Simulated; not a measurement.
# Ca2C: a single-point run

Aim: a sound single-point run of Ca2C. The structure is shown as the input types it. The cell is built on a prototype (antifluorite) and needn't be the phase found in nature.

Method: density functional or hybrid calculation with the settings of its input, plane waves (as first typed).

## Step 1: The structure to begin with

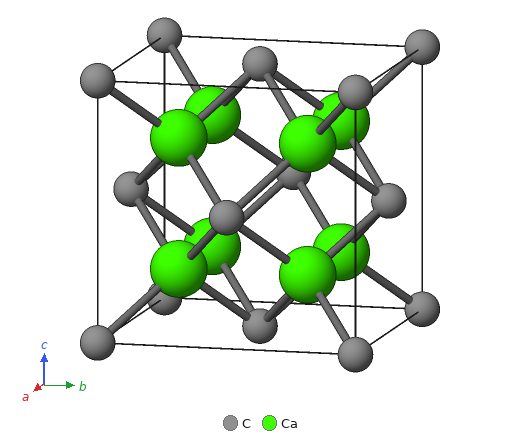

Start, viewed slightly off an axis; carbon grey, calcium green. Atoms on the faces are drawn again on the opposite ones. The cell drawn here is the conventional one, which holds 4 of the cells typed in the input.

Coordinates:

```cif
data_structure
_symmetry_space_group_name_H-M 'P 1'
_symmetry_Int_Tables_number 1
_cell_length_a 4.4245
_cell_length_b 4.4245
_cell_length_c 4.4245
_cell_angle_alpha 60.000
_cell_angle_beta 60.000
_cell_angle_gamma 60.000
_cell_volume 61.25
loop_
_atom_site_label
_atom_site_type_symbol
_atom_site_fract_x
_atom_site_fract_y
_atom_site_fract_z
_atom_site_occupancy
C1 C 0.00000 0.00000 0.00000 1
Ca1 Ca 0.25000 0.25000 0.25000 1
Ca2 Ca 0.75000 0.75000 0.75000 1
```

## Step 2: Running it

The input, input.yaml:

```yaml
crystal:
  lattice:
    - [0.0, 3.1285803947, 3.1285803947]
    - [3.1285803947, 0.0, 3.1285803947]
    - [3.1285803947, 3.1285803947, 0.0]
  atoms:
    - { symbol: C, position: [0.0, 0.0, 0.0] }
    - { symbol: Ca, position: [0.25, 0.25, 0.25] }
    - { symbol: Ca, position: [0.75, 0.75, 0.75] }
kpoints:
  mp_grid: { grid: [6, 6, 6] }
hamiltonian:
  xc: r2scan
scf:
  occupations: { method: fixed }
  n_extra_bands: 4
  max_iter: 74
output:
  forces: true
  stress: true
  eigenvalues: true
basis:
  ecutwfc: 160
```

On the command line:

```
$ dft run input.yaml --threads 4 --pin off --max-ram 3686MiB --backend cpu --events-out ev --progress --plain --runs-dir out
```

What happens when this is run?

The program finished normally, with warnings (cutoff below recommended). Its log warns: «basis.ecutwfc = 160 eV is below the records' recommended 500 eV ...»

The suspect setting: basis.ecutwfc is 160. The basis cutoff is far too low: the plane waves can't represent the orbitals near the cores. The potentials' recommended cutoff is 500 eV.

The test: delete basis.ecutwfc (the default then holds).

Timing: the run behind this (3 atoms in its input) needed 0.38 s of wall time on 4 threads (processor not recorded). The program was a development build.
